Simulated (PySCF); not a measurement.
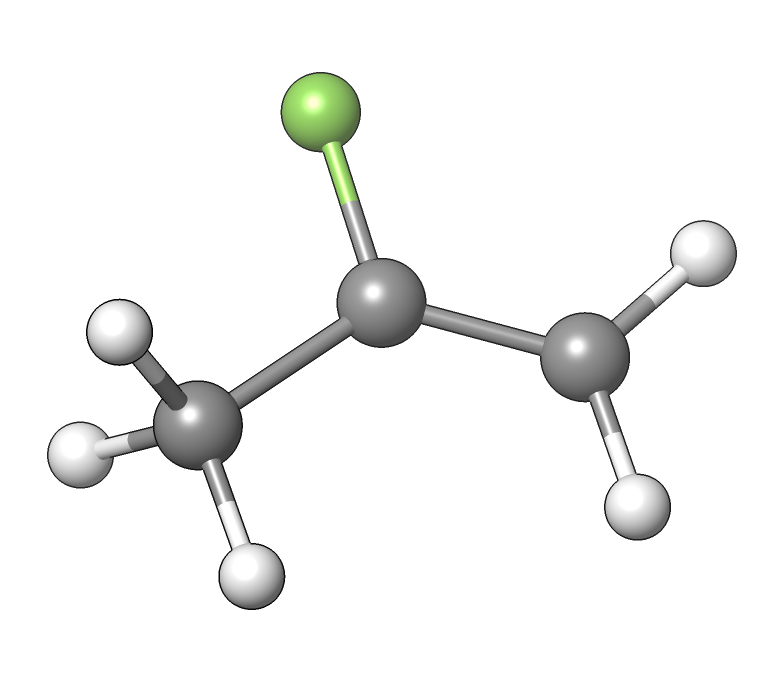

Ball-and-stick drawing of a structure. Every bond is drawn as one stick, whatever its order. Colours: carbon grey, fluorine green, hydrogen white.

The computed structure is the end point of a GFN2-xTB optimisation. No frequency run is at hand to confirm it as a minimum.

Describe the molecule.

The molecule is C3H5F. SMILES: `C=C(C)F`. It has no ring. Among its groups: alkene, C–F bond. This geometry has Cs symmetry. Coordination: 2 C trigonal planar; 1 C tetrahedral.

The parts below concern this one geometry. Atoms keep their numbers from picture to picture.

## Shape

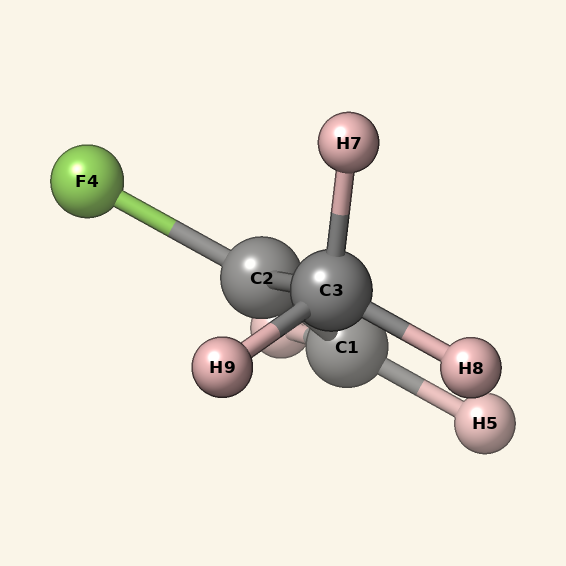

C2 lies behind C3. The molecule seen a little off the C3–C2 bond, C3 in front. Distant atoms are faded towards the background colour. No frequency run is at hand to confirm it as a minimum.

What is the torsion angle H7–C3–C2–F4? The sign is positive where the front bond must turn clockwise to cover the back bond.

−59°, synclinal (gauche).

## NMR shielding

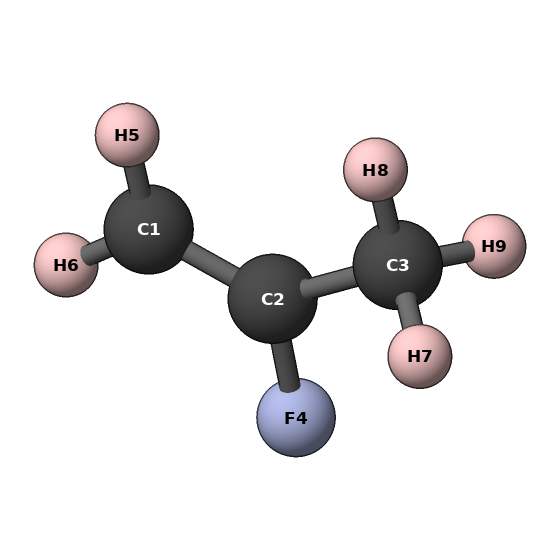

No frequency run is at hand to confirm it as a minimum. Method: GIAO PBE0/pcSseg-1 NMR shielding, non-relativistic, gas phase (PySCF 2.14.0). Principal shieldings σ11 ≤ σ22 ≤ σ33, span Ω = σ33 − σ11, skew κ = 3(σiso − σ22)/Ω.

Give the shielding tensors of the C atoms.

```csv
atom,σ11,σ22,σ33,σiso,Ω,κ
C1,−7.4,124.8,156.9,91.4,164.3,−0.61
C2,−97.5,63.1,70.1,11.9,167.5,−0.92
C3,150.6,158.2,188.9,165.9,38.3,0.60
```

Shieldings and span in ppm.

## Electronic properties

No frequency run is at hand to confirm it as a minimum. Method: PBE0/pcSseg-1, gas phase (PySCF 2.14.0).

What does the calculation give?

- dipole moment: 1.65 D
- HOMO energy (Kohn–Sham orbital): −7.37 eV
- LUMO energy (Kohn–Sham orbital): 0.59 eV
- HOMO–LUMO gap: 7.96 eV

## Spin–spin coupling

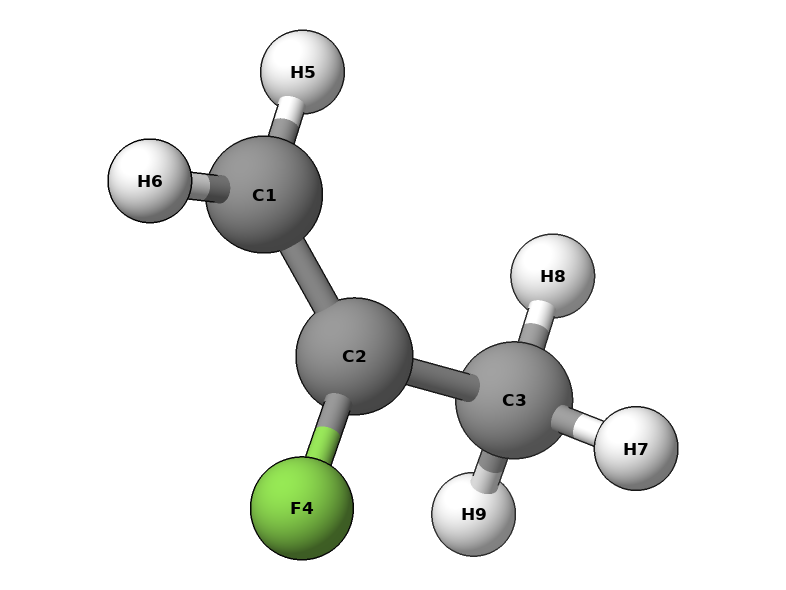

No frequency run is at hand to confirm it as a minimum. Method: B3LYP/pcJ-1 indirect spin-spin coupling, non-relativistic, gas phase (PySCF 2.14.0). Isotopes: 13C, 19F, 1H.

Give the spin–spin coupling constants of these pairs, with the number of bonds between them: C1/C2, C2/C3, C1/C3, C2/H6, C2/H9, F4/H5.

```json
{"pair": "C1, C2", "bonds apart": "1", "J (Hz)": "99.6"}
{"pair": "C2, C3", "bonds apart": "1", "J (Hz)": "54.6"}
{"pair": "C1, C3", "bonds apart": "2", "J (Hz)": "8.6"}
{"pair": "C2, H6", "bonds apart": "2", "J (Hz)": "−7.7"}
{"pair": "C2, H9", "bonds apart": "2", "J (Hz)": "−10.7"}
{"pair": "F4, H5", "bonds apart": "3", "J (Hz)": "43.3"}
```

Density functionals are unreliable for couplings to fluorine, so those rows may be far off.

## Charges

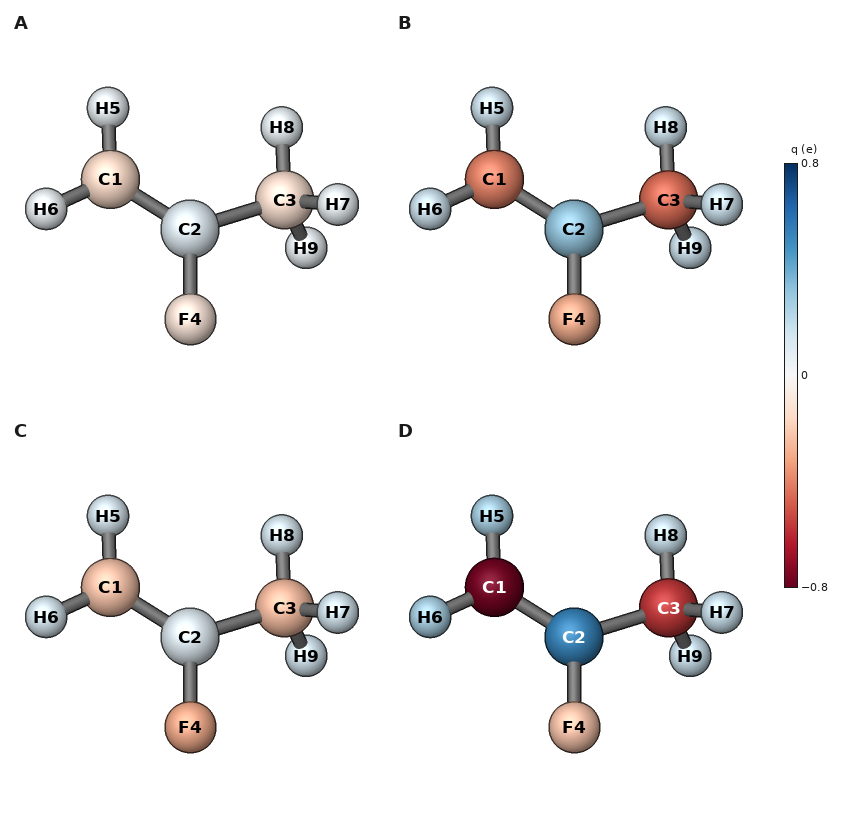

Atomic charges of one calculation by 4 schemes, on one colour scale. No frequency run is at hand to confirm it as a minimum. Method: PBE0/pcSseg-1 (PySCF 2.14.0).

The schemes are ESP-fitted, Hirshfeld, IAO, Mulliken. Which panel shows which?

A Hirshfeld, B IAO, C Mulliken, D ESP-fitted.

List the charges (e), one line for each set of equivalent atoms.

```tsv
atom	Hirshfeld	IAO	Mulliken	ESP-fitted
C1	−0.14	−0.40	−0.22	−0.77
C2	0.10	0.31	0.10	0.53
C3	−0.12	−0.45	−0.24	−0.57
F4	−0.09	−0.28	−0.29	−0.22
H5	0.05	0.16	0.12	0.26
H6	0.05	0.17	0.13	0.26
H7, H9	0.05	0.16	0.14	0.17
H8	0.06	0.16	0.13	0.17
```

Mulliken values depend strongly on the basis set and can even reverse the polarity of a bond.

Wall time of the runs with 9 atoms in the input: PBE0/pcSseg-1 NMR shielding, 7.9 s; B3LYP/pcJ-1 indirect spin-spin coupling, 20 s. They ran on one thread (processor not recorded). This isn't a like-for-like benchmark.
